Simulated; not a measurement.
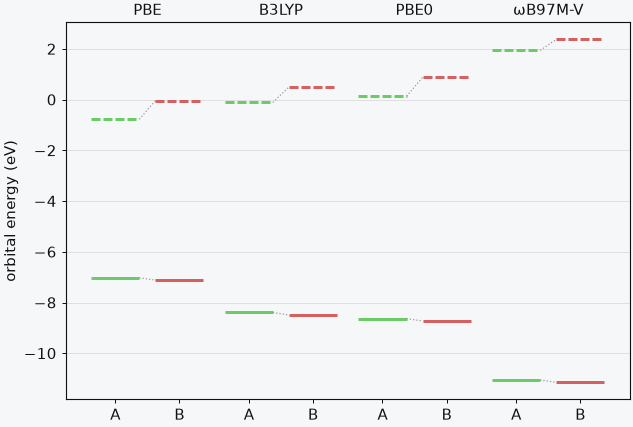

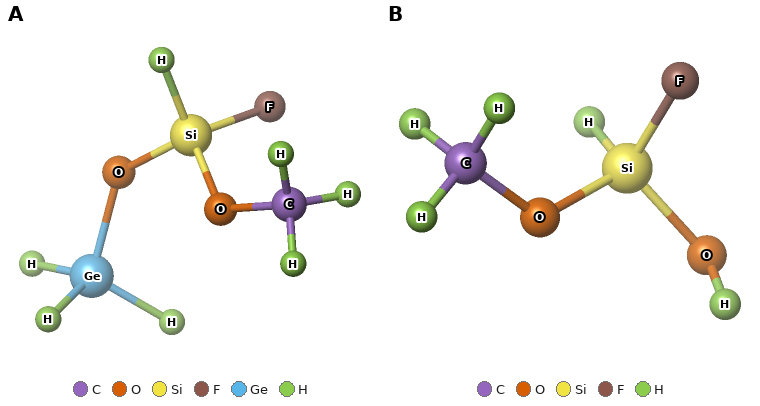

One change: A, CH₇FGeO₂Si (SMILES CO[Si@@H](F)[O][GeH3]), becomes B, CH₅FO₂Si (SMILES CO[Si@H](O)F). GeH₃ on O is replaced by H. HOMO (solid) and LUMO (dashed) computed in def2-TZVPP at PBE0-D4/def2-TZVP geometries, both minima by their frequencies, gas phase. Empty levels above zero depend strongly on the basis.

> What does the change do to HOMO and LUMO?

PBE: the HOMO falls by 0.09 eV, the LUMO rises by 0.73 eV, and the separation goes from 6.25 to 7.07 eV. B3LYP: the HOMO falls by 0.10 eV, the LUMO rises by 0.61 eV, and the separation goes from 8.28 to 8.99 eV. PBE0: the HOMO falls by 0.10 eV, the LUMO rises by 0.74 eV, and the separation goes from 8.76 to 9.60 eV. ωB97M-V: the HOMO falls by 0.10 eV, the LUMO rises by 0.43 eV, and the separation goes from 12.99 to 13.52 eV.

> Do the functionals agree on the effect?

They agree on the direction for both levels; the HOMO shift lies between −0.10 and −0.09 eV and the LUMO shift between 0.43 and 0.74 eV, while the separations themselves differ by up to 6.7 eV between functionals.

Known limits of this run: one conformer of each flexible molecule.
